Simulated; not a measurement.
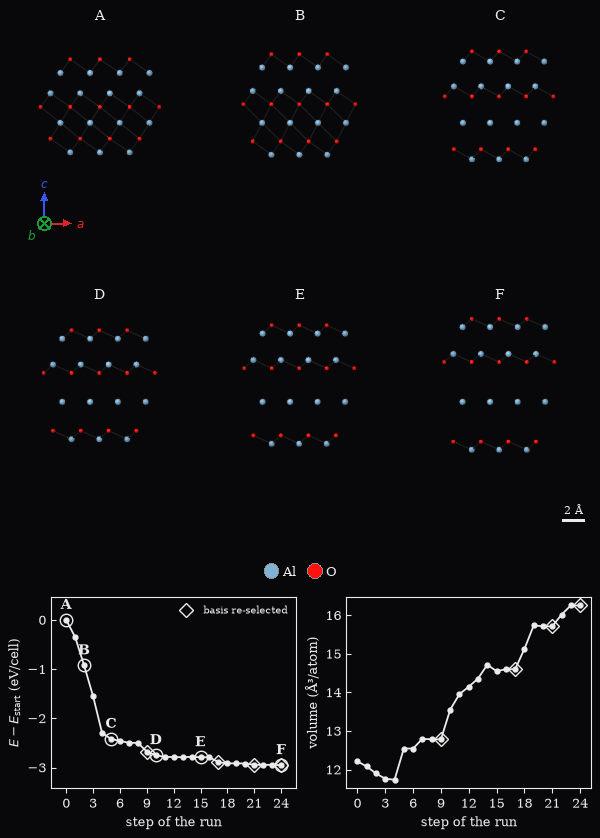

Frames of a relaxation of a crystal of Al3O2 (built on the tetradymite_166 type) (coarse preliminary run), marked on the history of the run. The picture is a ball-and-stick view of the atoms within 5.8 Å of the atom that moves most (axes of the conventional cell (3 times the calculation's cell)), seen along the b axis. Lengths and directions refer to the drawn axes.

Case: anti-tetradymite type (R-3m, No. 166).

Method: DFT PBE, scalar-relativistic, plane waves, PAW. Set-up: plane-wave cutoff 420 eV; k-point mesh 6 × 6 × 6; occupations gaussian; smearing width 0.1 eV; no spin polarisation; cell and atoms relaxed; force threshold 0.04 eV/Å; at most 70 steps.

Question: What happens along the run?

Answer: The largest moves relative to the cell, 1.40 Å, are those of O atoms. By element the largest moves are O 1.40 Å, Al 0.21 Å. The drawn cell changes as follows: a = b 3.122 → 2.898 Å (−7.2 %), c 21.705 → 33.529 Å (+54.5 %); the volume changes by +33.1 %. Some distances before and after: Al–O 2.311 → 3.998 Å, Al–O 2.188 → 1.825 Å. Among the angles between lasting bonds that change: O–Al–O 91.0° → 105.1°, Al–O–Al 91.0° → 105.1°. The space group stays R-3m (No. 166). Over 20 accepted moves (24 points after the start) the energy falls by 2.953 eV per cell of the calculation. Largest force component: 1.1 eV/Å at the start, 0.0083 eV/Å at the end. The pressure goes from −1.50 to 0.11 GPa. The SCF was repeated 4 times at an unchanged geometry on a basis and grid sized afresh for the cell, which shifted the energy by 0.176 eV per cell of the calculation at most. Cost: 31 s on 1 thread of Intel(R) Xeon(R) 6975P-C (Granite Rapids), with other jobs on the host, peak memory 0.38 GiB. Energy changes below include the shifts from bases selected anew. From step 0 to 2: O atoms move most (0.11 Å), volume −2.6 %, energy −0.924 eV per cell of the calculation. From step 2 to 5: O atoms move most (0.51 Å), volume +5.4 %, energy −1.495 eV per cell of the calculation. From step 5 to 10: O atoms move most (0.16 Å), volume +8.1 %, energy −0.330 eV per cell of the calculation. From step 10 to 15: O atoms move most (0.17 Å), volume +7.3 %, energy −42.1 meV per cell of the calculation. From step 15 to 24: O atoms move most (0.22 Å), volume +11.7 %, energy −0.162 eV per cell of the calculation.
